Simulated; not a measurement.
Am36+, 59 electrons, occupied as [Kr] 4d10 4f13. Calculated with a radial shooting solver on a logarithmic mesh with Libxc functionals: Dirac Kohn-Sham, PBE, spin-unpolarised, spherical densities, finite nucleus; open shells fill j = l - 1/2 first; Fermi nuclear charge, rms radius 5.9048 fm.

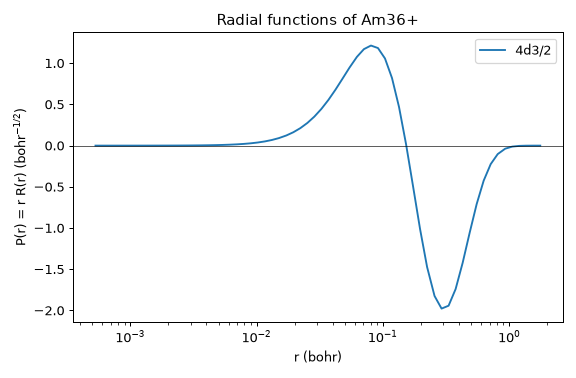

The figure shows P(r) = r R(r) (large component) for 4d3/2. 4d3/2: eigenvalue -1960.6 eV, 1 radial node at r = 0.153 bohr, <r> = 0.324 bohr, 90 % of the charge inside 0.477 bohr.

Time and hardware: the calculation behind this took 0.11 s on one thread (processor not recorded).
